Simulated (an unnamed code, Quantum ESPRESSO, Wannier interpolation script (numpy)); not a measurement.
# 1 ML V on Pt(001), 1 substrate layers: intrinsic Hall effects, part 2 of 2

Aim: the intrinsic anomalous Hall and Nernst conductivities of 1 ML V on Pt(001), 1 substrate layers, and how far they are converged.

unnamed code; PBE, plane waves, spinors with spin–orbit coupling; Wannier interpolation.

So far. Step 2 (The state with spin–orbit coupling): The run ends ferromagnetic; some typed moments changed sign, turned or fell under 0.15 μB.

### 4. Interpolation on dense meshes

Level of this step: Wannier interpolation of PBE plane-wave DFT on spinors with spin-orbit coupling, norm-conserving fully relativistic potentials; rigid bands, intrinsic parts; majority spin along the axis (Wannier interpolation script (numpy)).

The Berry curvature peaks sharply where spin–orbit coupling splits states near the Fermi energy, so the sum is repeated on finer meshes, and a temperature smooths the occupation step.

A script picks the subspace from the projections, lowers the spread by a short descent, and takes spin and orbital operators from the orthonormalised projections. Pairs of states closer than 0.02 eV are damped in the spin and orbital sums (the key broadening serves the optics alone). Meshes are rounded to multiples of the Wannier mesh, and the results are averaged over the point group, which imposes its zeros and equalities. The tops of the windows are set anew from the energies on the Wannier mesh. The cell holds 15.9 Å along the normal, vacuum included. Logs give S/cm of that cell; tables and results give the sheet's conductance, and components with a current or field along the normal have no meaning. The axis is that of the majority spin, which the programs print as a positive magnetization.

berry.in

```
seed = w
model = projections
fermi_energy = 1.32817
temperature = 100
threads = 2
electrons = 15
moments = -0.000 -0.000 -0.019  0.000 -0.000 1.107
meshes = 60 60 1  125 125 1  190 190 1
reduce_mesh = true
outer_window = -6.08 39.29
frozen_window = -6.08 4.33
subspace_iterations = 15
spread_steps = 150
start = atomic
broadening = 0.2
plane = -0.5 -0.5 -0.0  1 0 0  0 1 0
plane_points = 61
node_window = 0.2
node_mesh = 14
tight_binding_limit = true
bands_file = bands.tsv
path = 0 0 0  0 0.5 0  0.5 0.5 0  0 0 0
check_window = 1.5
```

Launch:

```bash
$ python berry.py berry.in
```

What it wrote:

```text
Wannier interpolation of Berry-phase quantities

 bands 173, functions 36, k-points 25 (5 5 1), neighbours 6
 states in the outer window: 136 to 156; frozen: 22 to 26
 subspace: Omega_I = 30.2891 A^2 after 15 iterations; least singular value of the projections 8.08e-02; spread descent 55 steps; share on the trial orbitals 0.9592
 total spread 41.8619 A^2
   n      centre (A)                     spread (A^2)
   1    0.0000    0.0000    7.6428     1.2654
   2    0.0000    0.0000    7.6502     1.2697
   3    0.0000    0.0000    5.8290     1.2679
   4    0.0000    0.0000    5.8299     1.3003
   5    0.0000    0.0000    6.5721     1.5272
   6    0.0000    0.0000    6.5740     1.5280
[...]
sums are averaged over 8 operations of the point group (4 with time reversal)
 Fermi level of the model for 15 electrons at 100 K: 1.3668 eV (+39 meV from the typed one)

 bands on the path within 1.5 eV of the Fermi level: miss against the run's own, r.m.s. 12.3 meV, largest 51 meV (926 levels)
 model ready after 9 s

 anomalous Hall conductivity at the Fermi level (S/cm)
   mesh            T = 0: yz          zx          xy    |  T: yz          zx          xy       seconds   points summed
   60   60    1          0.0         0.0       327.6  |         0.0         0.0       203.6       5.1      3600
  125  125    1          0.0         0.0       271.5  |         0.0         0.0       214.4       3.4      2275
  190  190    1          0.0         0.0       267.8  |         0.0         0.0       191.2       7.5      5250
 mesh 60 60 1: spin Hall z:xy x:yz y:zx    -164.8      22.5     102.4; orbital     833.7    -226.5     449.8; Nernst   0.000   0.000  -1.609
 mesh 125 125 1: spin Hall z:xy x:yz y:zx    -158.4      22.1      99.1; orbital     828.9    -226.5     416.3; Nernst   0.000   0.000  -1.933
 mesh 190 190 1: spin Hall z:xy x:yz y:zx    -157.8      22.1      99.7; orbital     831.2    -226.3     418.4; Nernst   0.000   0.000  -2.227
 without the off-diagonal position elements, mesh 125 125 1, at T:         0.0         0.0       211.7
 largest part removed by the averaging on the shifted mesh 60 60 1 (noise of model and mesh): ahc 3, shc 54, ohc 256

 at the Fermi level, T = 100 K: states below 15.000, density of states 4.294 /eV a cell
 anomalous Nernst conductivity yz zx xy (A/(m K)):     0.000     0.000    -2.227
 plasma energies xx yy zz (eV):    2.616    2.616    0.000
 spin moment of the model (muB):    0.000    0.000    1.371
 orbital moment about the atoms (muB):   0.0000   0.0000  -0.0774
 spin Hall conductivity ((hbar/e) S/cm); rows current, columns field
   x         0.0        0.0        0.0
             0.0        0.0       22.1
             0.0      -99.7        0.0
   y         0.0        0.0      -22.1
             0.0        0.0        0.0
            99.7        0.0        0.0
   z         0.0     -157.8        0.0
           157.8        0.0        0.0
             0.0        0.0        0.0
 orbital (atom-centred) Hall conductivity ((hbar/e) S/cm); rows current, columns field
   x         0.0        0.0        0.0
             0.0        0.0     -226.3
             0.0     -418.4        0.0
   y         0.0        0.0      226.3
             0.0        0.0        0.0
           418.4        0.0        0.0
   z         0.0      831.2        0.0
          -831.2        0.0        0.0
             0.0        0.0        0.0
 Berry curvature dipole D_ab:   0.0000   0.0021   0.0000  -0.0021   0.0000   0.0000   0.0000   0.0000   0.0000

[...]
curvature map on 61 x 61 points: largest |Omega| x y z (A^2)       47.7       47.7      390.7

 touching points of neighbouring bands within 0.2 eV: 0 found (1 s; the search isn't exhaustive)
    k (fractional)              lower band  E-EF (eV)  Chern number

 done after 32 s
```

Run time: 32 s. Hardware: 2 threads of Arm Neoverse V1, shared host; peak memory 0.38 GiB; 52 s of CPU time.

Counting electrons on the dense mesh moves the Fermi energy by +39 meV from the typed one; the mesh and smearing of the self-consistent run and the miss of the model all enter. All sums of the script use the moved value.

The model follows the run's bands within 1.5 eV of the Fermi energy to 12 meV r.m.s. and 51 meV at worst, inside the 50 and 400 meV that were set as limits.

Wannier model against the run's bands. The electronic bands at the labelled points (eV, zero at the Fermi level of the self-consistent run; # counts the bands kept):

| point | #12 | #13 | #14 | #15 | #16 | #17 | #18 | #19 |
| --- | --- | --- | --- | --- | --- | --- | --- | --- |
| Γ | -1.37 | -1.21 | -0.66 | -0.65 | -0.33 | -0.30 | 0.53 | 0.94 |
| X | -0.94 | -0.86 | -0.69 | -0.07 | 0.04 | 0.81 | 1.04 | 1.50 |
| M | 0.19 | 0.51 | 0.56 | 0.70 | 0.88 | 1.05 | 1.92 | 2.17 |
| Γ | -1.37 | -1.21 | -0.66 | -0.65 | -0.33 | -0.30 | 0.53 | 0.94 |

The same for DFT:

| point | #12 | #13 | #14 | #15 | #16 | #17 | #18 | #19 |
| --- | --- | --- | --- | --- | --- | --- | --- | --- |
| Γ | -1.37 | -1.21 | -0.66 | -0.65 | -0.33 | -0.30 | 0.53 | 0.94 |
| X | -0.97 | -0.86 | -0.70 | -0.10 | 0.04 | 0.81 | 1.04 | 1.49 |
| M | 0.18 | 0.51 | 0.53 | 0.69 | 0.89 | 1.06 | 1.93 | 2.18 |
| Γ | -1.37 | -1.21 | -0.66 | -0.65 | -0.33 | -0.30 | 0.53 | 0.94 |

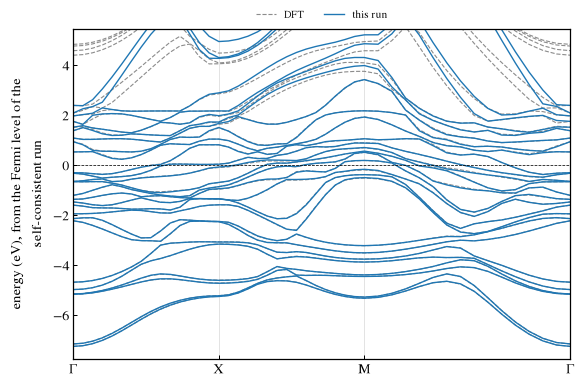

Electronic bands along the path; dashed: DFT.

On the meshes from coarse to fine the Hall conductance at 100 K reads 0.835, 0.879 and 0.785 e²/h. The last step changes it by about 12 %, so the sum is not converged.

On the meshes from coarse to fine the spin Hall component z:xy at 100 K reads -0.676, -0.650 and -0.647 (hbar/e) e²/h. The last step changes it by under 1 %, so at the Fermi energy the sum has settled for this model.

T = 100 K, mesh [190, 190, 1]. Table of anomalous Hall conductivity, xy by shift of the Fermi energy, zero at the neutral filling:

```
shift of the Fermi energy (eV)  anomalous Hall conductivity, xy (e²/h)
                          -1.4                                    1.69
                          -1.2                                  -0.414
                          -1.0                                  -0.181
                          -0.8                                    3.42
                          -0.6                                   -1.03
                          -0.4                                  -0.222
                          -0.2                                   0.098
                           0.0                                   0.784
                           0.2                                   0.112
                           0.4                                     0.3
                           0.6                                  -0.541
                           0.8                                   -3.77
                           1.0                                   -3.57
                           1.2                                   -1.71
                           1.4                                  -0.779
```

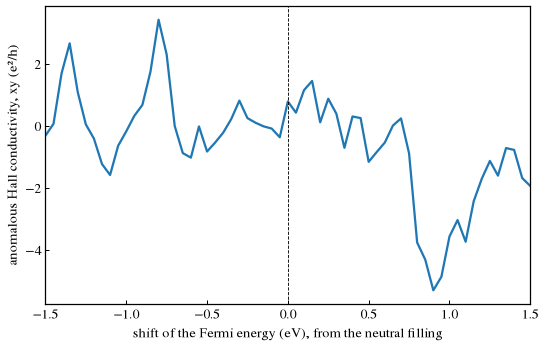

Anomalous Hall conductivity, xy against shift of the Fermi energy.

T = 100 K, mesh [190, 190, 1]. Table of spin Hall conductivity, z:xy by shift of the Fermi energy, zero at the neutral filling:

```csv
shift of the Fermi energy (eV),"spin Hall conductivity, z:xy ((hbar/e) e²/h)"
-1.50,-0.394
-1.25,-0.168
-1.00,-0.011
-0.75,-0.228
-0.50,-0.34
-0.25,0.224
0.00,-0.647
0.25,1.34
0.50,0.301
0.75,-0.007
1.00,1.75
1.25,0.663
1.50,-0.342
```

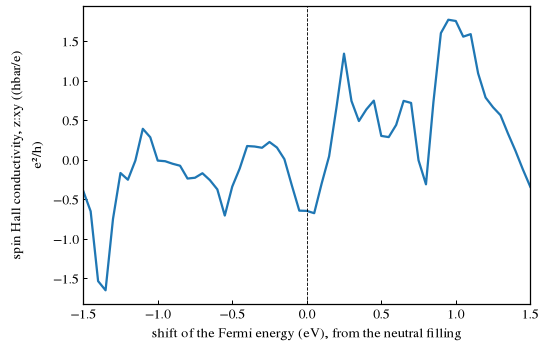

Spin Hall conductivity, z:xy against shift of the Fermi energy.

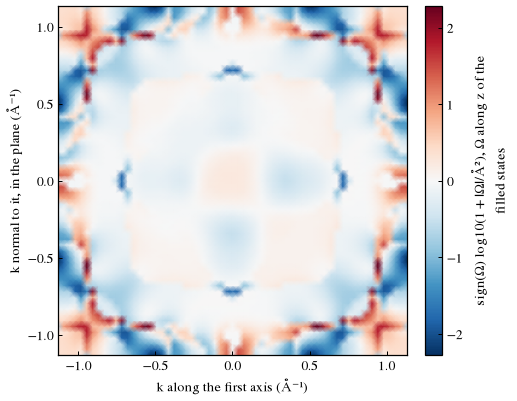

Sign(Ω) log10(1 + |Ω|/Å²), Ω along z of the filled states over k along [1.0, 0.0, 0.0] and k along [0.0, 1.0, 0.0].

### 5. A second gauge

The Hall conductivity doesn't hang on the choice of functions if both span the same states, so a second set is a check.

berry.in

```
seed = w
model = tb_file
fermi_energy = 1.32817
temperature = 100
threads = 2
electrons = 15
moments = -0.000 -0.000 -0.019  0.000 -0.000 1.107
meshes = 60 60 1  125 125 1
all_quantities = false
reduce_mesh = true
bands_file = bands.tsv
path = 0 0 0  0 0.5 0  0.5 0.5 0  0 0 0
check_window = 1.5
```

Launch:

```bash
$ python berry.py berry.in
```

What it wrote:

```text
Wannier interpolation of Berry-phase quantities

 model read from w_tb: 36 functions, 47 lattice vectors, mesh 5 5 1
 total spread 34.4900 A^2
   n      centre (A)                     spread (A^2)
   1    0.4291    0.2839    7.5027     1.1671
   2   -0.0155    0.3821    7.4412     1.1261
   3    0.2820    0.3513    6.2154     1.3045
   4    0.2747   -0.3665    6.2218     1.3043
   5   -0.4419    0.3922    6.4490     1.2501
   6   -0.4410   -0.4024    6.4629     1.2451
[...]
sums are averaged over 8 operations of the point group (4 with time reversal)
 Fermi level of the model for 15 electrons at 100 K: 1.3657 eV (+38 meV from the typed one)

 bands on the path within 1.5 eV of the Fermi level: miss against the run's own, r.m.s. 9.2 meV, largest 39 meV (926 levels)
 model ready after 1 s

 anomalous Hall conductivity at the Fermi level (S/cm)
   mesh            T = 0: yz          zx          xy    |  T: yz          zx          xy       seconds   points summed
   60   60    1          0.0         0.0       200.7  |         0.0         0.0       159.0       2.0      3600
  125  125    1          0.0         0.0       195.4  |         0.0         0.0       171.4       1.3      2275
 largest part removed by the averaging on the shifted mesh 60 60 1 (noise of model and mesh): ahc 1

 at the Fermi level, T = 100 K: states below 14.999, density of states 3.975 /eV a cell
 anomalous Nernst conductivity yz zx xy (A/(m K)):     0.000     0.000    -1.962

[...]
done after 4 s
```

Wall time 4.5 s (2 threads); peak memory 0.12 GiB.

Read from the output:

- miss along the path near the Fermi energy, r.m.s.: 0.009241 eV
- total spread: 34.49 Å²

On the same mesh the Hall value goes from 0.879 to 0.703 e²/h, a change of 20 %, on a mesh that isn't converged, so noise and choice aren't told apart. The Nernst value goes from -3.1 to -3.1 nA/K.

### 6. A changed input

The frozen window is ended under the Fermi energy on purpose, to show what it protects.

berry.in

```
seed = w
model = projections
fermi_energy = 1.32817
temperature = 100
threads = 2
electrons = 15
moments = -0.000 -0.000 -0.019  0.000 -0.000 1.107
meshes = 60 60 1  125 125 1
reduce_mesh = true
outer_window = -6.08 39.29
subspace_iterations = 15
spread_steps = 150
start = atomic
broadening = 0.2
frozen_window = -6.08 0.83
bands_file = bands.tsv
path = 0 0 0  0 0.5 0  0.5 0.5 0  0 0 0
check_window = 1.5
```

Launch:

```bash
$ python berry.py berry.in
```

What it wrote:

```text
Wannier interpolation of Berry-phase quantities

 bands 173, functions 36, k-points 25 (5 5 1), neighbours 6
 states in the outer window: 136 to 156; frozen: 11 to 15
 subspace: Omega_I = 29.1384 A^2 after 15 iterations; least singular value of the projections 8.08e-02; spread descent 56 steps; share on the trial orbitals 0.9547
 total spread 40.3760 A^2
   n      centre (A)                     spread (A^2)
   1    0.0000    0.0000    7.6245     1.2425
   2    0.0000    0.0000    7.6288     1.2445
   3    0.0000    0.0000    5.7759     1.1180
   4    0.0000    0.0000    5.7665     1.1248
   5    0.0000    0.0000    6.5701     1.5045
   6    0.0000    0.0000    6.5693     1.5038
[...]
sums are averaged over 8 operations of the point group (4 with time reversal)
 Fermi level of the model for 15 electrons at 100 K: 1.5613 eV (+233 meV from the typed one)

 bands on the path within 1.5 eV of the Fermi level: miss against the run's own, r.m.s. 98.3 meV, largest 415 meV (892 levels)
 model ready after 8 s

 anomalous Hall conductivity at the Fermi level (S/cm)
   mesh            T = 0: yz          zx          xy    |  T: yz          zx          xy       seconds   points summed
   60   60    1          0.0         0.0       -63.4  |         0.0         0.0       -64.5       5.2      3600
  125  125    1          0.0         0.0       -20.0  |         0.0         0.0       -79.3       3.3      2275
 mesh 60 60 1: spin Hall z:xy x:yz y:zx    -263.1      16.2      31.4; orbital     786.3    -214.3     269.6; Nernst   0.000   0.000   1.465
 mesh 125 125 1: spin Hall z:xy x:yz y:zx    -271.9      16.4      36.9; orbital     770.7    -213.9     368.1; Nernst   0.000   0.000   1.990
 largest part removed by the averaging on the shifted mesh 60 60 1 (noise of model and mesh): ahc 1, shc 68, ohc 584

 at the Fermi level, T = 100 K: states below 15.000, density of states 3.742 /eV a cell
 anomalous Nernst conductivity yz zx xy (A/(m K)):     0.000     0.000     1.990
 plasma energies xx yy zz (eV):    2.483    2.483    0.000
 spin moment of the model (muB):    0.000    0.000    1.685
 orbital moment about the atoms (muB):   0.0000   0.0000  -0.0628
 spin Hall conductivity ((hbar/e) S/cm); rows current, columns field
   x         0.0        0.0        0.0
             0.0        0.0       16.4
             0.0      -36.9        0.0
   y         0.0        0.0      -16.4
             0.0        0.0        0.0
            36.9        0.0        0.0
   z         0.0     -271.9        0.0
           271.9        0.0        0.0
             0.0        0.0        0.0
 orbital (atom-centred) Hall conductivity ((hbar/e) S/cm); rows current, columns field
   x         0.0        0.0        0.0
             0.0        0.0     -213.9
             0.0     -368.1        0.0
   y         0.0        0.0      213.9
             0.0        0.0        0.0
           368.1        0.0        0.0
   z         0.0      770.7        0.0
          -770.7        0.0        0.0
             0.0        0.0        0.0
 Berry curvature dipole D_ab:   0.0000  -0.0505   0.0000   0.0505   0.0000   0.0000   0.0000   0.0000   0.0000

[...]
done after 17 s
```

Wall time 17 s (2 threads); peak memory 0.38 GiB; 26 s of CPU time.

This step gave:

| Quantity | Value |
| --- | --- |
| gauge-invariant spread | 29.14 Å² |
| miss along the path near the Fermi energy, r.m.s. | 0.09833 eV |
| miss along the path near the Fermi energy, largest | 0.4152 eV |
| total spread | 40.38 Å² |

The miss along the path goes from 12 to 98 meV r.m.s. This model isn't held to the run's states at the Fermi energy, so its sums don't count.

### 7. Another try

One choice of the model is changed to see whether the results hang on it: a narrow outer window.

Edit berry.in of step 6 so:

```diff
@@ -9,3 +9,3 @@
 reduce_mesh = true
-outer_window = -6.08 39.29
+frozen_window = -6.08 4.33
 subspace_iterations = 15
@@ -14,3 +14,3 @@
 broadening = 0.2
-frozen_window = -6.08 0.83
+outer_window = -6.08 12.58
 bands_file = bands.tsv
```

Launch:

```bash
$ python berry.py berry.in
```

What it wrote:

```text
Wannier interpolation of Berry-phase quantities

 bands 173, functions 36, k-points 25 (5 5 1), neighbours 6
 states in the outer window: 36 to 40; frozen: 22 to 26
 subspace: Omega_I = 60.0105 A^2 after 15 iterations; least singular value of the projections 1.05e-12; spread descent 150 steps; share on the trial orbitals 0.9780
 total spread 135.2253 A^2
   n      centre (A)                     spread (A^2)
   1    0.0073   -0.0146    6.6188     3.5351
   2    0.0136    0.0001    6.3772     3.3881
   3    0.1015   -0.1579    5.0639     4.7394
   4    0.0424    0.0016    4.6180     4.9311
   5   -0.2805   -0.0909    7.4696     8.8042
   6   -0.3531   -0.1499    6.9688     9.6866
[...]
sums are averaged over 8 operations of the point group (4 with time reversal)
 Fermi level of the model for 15 electrons at 100 K: 1.3457 eV (+18 meV from the typed one)

 bands on the path within 1.5 eV of the Fermi level: miss against the run's own, r.m.s. 64.9 meV, largest 290 meV (926 levels)
 model ready after 9 s

 anomalous Hall conductivity at the Fermi level (S/cm)
   mesh            T = 0: yz          zx          xy    |  T: yz          zx          xy       seconds   points summed
   60   60    1          0.0         0.0        64.3  |         0.0         0.0       -19.2       5.2      3600
  125  125    1          0.0         0.0      -150.6  |         0.0         0.0      -216.0       3.4      2275
 mesh 60 60 1: spin Hall z:xy x:yz y:zx    -163.4      17.7      92.3; orbital     860.9    -152.2     274.9; Nernst   0.000   0.000  -2.165
 mesh 125 125 1: spin Hall z:xy x:yz y:zx    -212.8      23.0      86.1; orbital     789.5    -147.5     633.9; Nernst   0.000   0.000   1.672
 largest part removed by the averaging on the shifted mesh 60 60 1 (noise of model and mesh): ahc 11, shc 225, ohc 393

 at the Fermi level, T = 100 K: states below 15.001, density of states 5.141 /eV a cell
 anomalous Nernst conductivity yz zx xy (A/(m K)):     0.000     0.000     1.672
 plasma energies xx yy zz (eV):    2.411    2.411    0.000
 spin moment of the model (muB):    0.000    0.000    1.349
 orbital moment about the atoms (muB):   0.0000   0.0000  -0.0655
 spin Hall conductivity ((hbar/e) S/cm); rows current, columns field
   x         0.0        0.0        0.0
             0.0        0.0       23.0
             0.0      -86.1        0.0
   y         0.0        0.0      -23.0
             0.0        0.0        0.0
            86.1        0.0        0.0
   z         0.0     -212.8        0.0
           212.8        0.0        0.0
             0.0        0.0        0.0
 orbital (atom-centred) Hall conductivity ((hbar/e) S/cm); rows current, columns field
   x         0.0        0.0        0.0
             0.0        0.0     -147.5
             0.0     -633.9        0.0
   y         0.0        0.0      147.5
             0.0        0.0        0.0
           633.9        0.0        0.0
   z         0.0      789.5        0.0
          -789.5        0.0        0.0
             0.0        0.0        0.0
 Berry curvature dipole D_ab:   0.0000  -0.0326   0.0000   0.0326   0.0000   0.0000   0.0000   0.0000   0.0000

[...]
done after 17 s
```

Elapsed: 18 s, on 2 threads; peak memory 0.38 GiB.

Read from the output:

* gauge-invariant spread: 60.01 Å²
* miss along the path near the Fermi energy, r.m.s.: 0.06492 eV
* miss along the path near the Fermi energy, largest: 0.2904 eV
* total spread: 135.2 Å²

The miss along the path goes from 12 to 65 meV r.m.s. That is beyond the limits, so its sums don't count.

### 8. What came out

| Property | Result |
| --- | --- |
| state | ferromagnetic |
| anomalous Hall conductivity at 100 K, σ_xy | 0.785 e²/h |
| anomalous Nernst conductivity at 100 K | -3.5 nA/K, in doubt |
| spin Hall conductivity z:xy (spin:current,field) at 100 K | -0.647 (hbar/e) e²/h |
| Wannier functions | 36, miss along the path 12 meV r.m.s. near the Fermi energy |

At 100 K the intrinsic Hall conductivity of the sheet is 0.785 e²/h (in doubt, see below). The spin Hall conductivity z:xy is -0.647 (hbar/e) e²/h. Within ±1.0 eV this spin Hall component is largest in size, about 1.8, with the Fermi energy shifted by 0.95 eV, and it changes sign in that range; away from zero shift the mesh wasn't checked. Two sets of Wannier functions give Hall values 20 % apart on the same mesh. In doubt: the Hall value (not converged in the mesh) and the Nernst value (not converged in the mesh). A shift of the Fermi energy by ±0.1 eV moves the largest component between -0.371 and 1.15 e²/h, so doping, disorder or another functional can change it much. The curvature is concentrated in small spots (up to 391 Å² on the map), which is why the sums need dense meshes. In the results only the spin Hall component with the spin along the moments is given; where spin–orbit splittings are small, it also hangs on the damping of close pairs (0.02 eV here). Only the intrinsic part is computed; wherever there are carriers, scattering adds side-jump and skew parts of either sign. The typed pattern was not held in full, so the values belong to the state that it reached, which need be neither the lowest nor the measured one. The atoms were not relaxed.

[Logs and program files are shortened in this print: banners, set-up blocks, solver, clock and traceback lines can be left out without a mark of their own.]

[Logs are printed without paths, hosts, clocks, repeated set-up lines and the standing remarks that a program may print on its own settings, such as how far it seeks lower states.]

[Hosts, paths, dates, database ids (printed as entryN), source tags and the programs' standing remarks are cut or masked in the printed files.]

[Where a cell is said to come from a database of computed structures, the database is the Materials Project.]

[Lattice constants of own cells that a recipe calls measured were typed without a cited source.]

[This study's Quantum ESPRESSO runs used version 7.5.]
